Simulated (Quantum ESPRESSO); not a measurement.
# Band structure of GaN

A single layer of GaN with a hexagonal cell, flat, a = 3.213 Å in the plane. The bands below were taken from a PBE calculation by Quantum ESPRESSO (a plane-wave cutoff of 980 eV). Dots are the computed points. Zero is the top of the valence band.

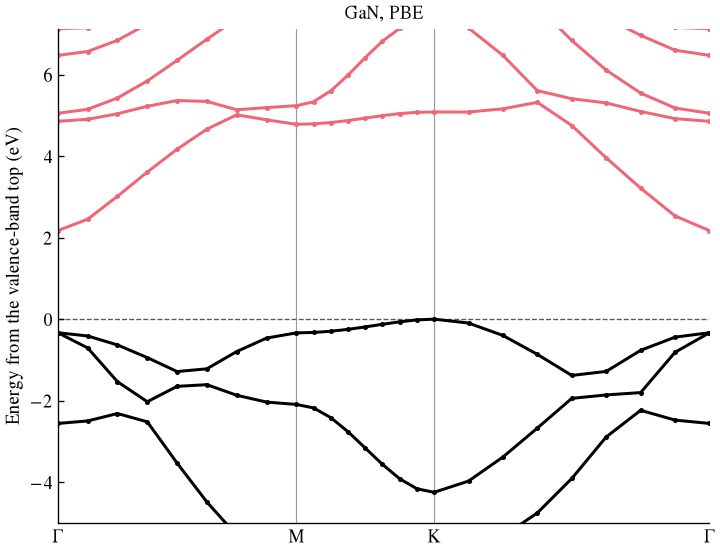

On the lines shown, the highest filled state is at K, the lowest empty one at Γ. That makes an indirect gap of 2.17 eV. Vertical transitions start at 2.51 eV, at Γ. Gaps from PBE tend to fall short of measured ones, often by a third or more.

```
point  highest filled (eV)  lowest empty (eV)  difference (eV)
    Γ                −0.33               2.17             2.51
    M                −0.34               4.78             5.12
    K                 0.00               5.09             5.09
```

Wall times in the study that this comes from, which may hold more runs than are used here (Quantum ESPRESSO's pw.x, PBE, GaN, 2 atoms, cutoff 72 Ry), all on 4 MPI ranks of Arm Neoverse V2, shared host:

| run | k-mesh | wall time |
| --- | --- | --- |
| SCF | 12×12×1 | 11 s |
| bands at fixed density | – | 5 s |

Each time is that of one step. Some steps read the files of earlier runs, which need not all be listed here.

[This study's Quantum ESPRESSO runs used version 7.5.]
